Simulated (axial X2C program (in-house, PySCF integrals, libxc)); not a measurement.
**Run report: MtP⁻, relativistic diatomic calculation**

MtP⁻, single determinant with Ω = 7/2. The distance is the PBE0 minimum at charge −1. Computed at this level: expectation values, HF and Kohn-Sham, two-component X2C with atomic mean-field Coulomb and Gaunt terms, Mt dyall-acv3z, P dyall-av3z (cores contracted) (axial X2C program (in-house, PySCF integrals, libxc)).

### Input
```
{"zs": [109, 15], "q": -1, "bas": ["dyall-acv3z", "dyall-av3z"], "r0": 2.27, "levels": ["PBE0", "HF", "PBE50", "r2SCAN", "LDA"], "nst": 3}
```

The line is the task of a batch: nuclear charges, charge, bases, the levels to run, a first guess of the distance and further settings. This report covers the levels named above. The log is that of the reference distance, started from orbitals converged before.

Launched within a batch (the task file carries these settings):
```bash
python <driver script> task.json out
```

### The program's output
```
two-component X2C + atomic mean field  PBE0
basis functions 292  fitting functions 1322  grid points 5078
iter        total energy     max residual
   1     -44205.523767309     1.37e-05
   2     -44205.523767309     1.89e-05
   3     -44205.523767315     1.03e-05
   4     -44205.523767315     1.14e-05
   5     -44205.523767317     2.84e-06
converged
one-electron -60290.51287461  Coulomb 16441.44294064  exact exchange -172.53011386  xc functional -532.29057950  nuclear repulsion 404.86885346  atomic mean-field constant -56.50199344
```

### Expectation values by level of theory

```tsv
quantity	PBE0	HF	PBE50	r2SCAN	LDA
effective field for an electron dipole moment (GV/cm)	124	508	207	−26.2	104
field gradient at the first nucleus (a.u.)	3.19	2.99	2.55	4.29	3.71
field gradient at the second nucleus (a.u.)	−0.261	−0.257	−0.312	−0.114	−0.215
A∥/gI, first nucleus (MHz)	−292	302	−304	225	−415
A∥/gI, second nucleus (MHz)	−10.0	−33.8	−10.6	−3.68	−6.69
```

Each column comes from one determinant with 3 or more unpaired spinors, which can mix states, in a basis with contracted cores. The levels disagree widely: the effective field runs from −26.2 to 508 GV/cm, A∥/gI at the first nucleus runs from −415 to 302 MHz, A∥/gI at the second nucleus runs from −33.8 to −3.68 MHz and the field gradient at the second nucleus runs from −0.312 to −0.114 a.u. They may not all have settled in the same state, and these values aren't reliable properties of the molecule.

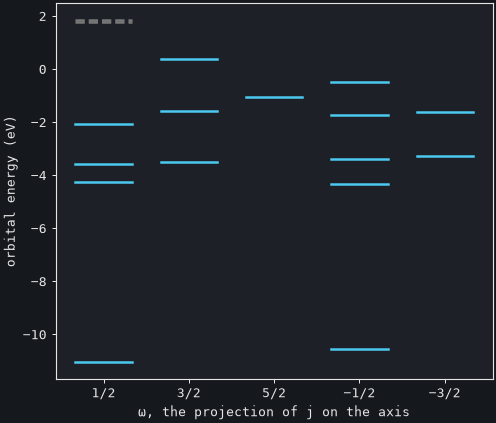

**Figure 1.** Orbital energies (PBE0) near the frontier at 2.14 Å, filled (solid) and empty (dashed). The highest filled spinor (3/2; 39 % P p, 35 % Mt d) lies at 0.40 eV, the lowest empty one (1/2; 63 % Mt p, 16 % P p) at 1.77 eV. A filled level above zero is held only by the finite basis .

### Summary

- outcome: converged; the levels of theory disagree widely; a filled level lies above zero
- hardware: 1 thread of Arm Neoverse N1, 98 GiB of memory available, shared host
- wall time: 24 s
- peak memory: 0.59 GiB

### Remarks

The highest filled level (PBE0, up to 0.40 eV) lies above zero. That is common for anions, where the functional's self-interaction leaves the outer electrons unbound; only the finite basis holds them, so such levels depend on it.
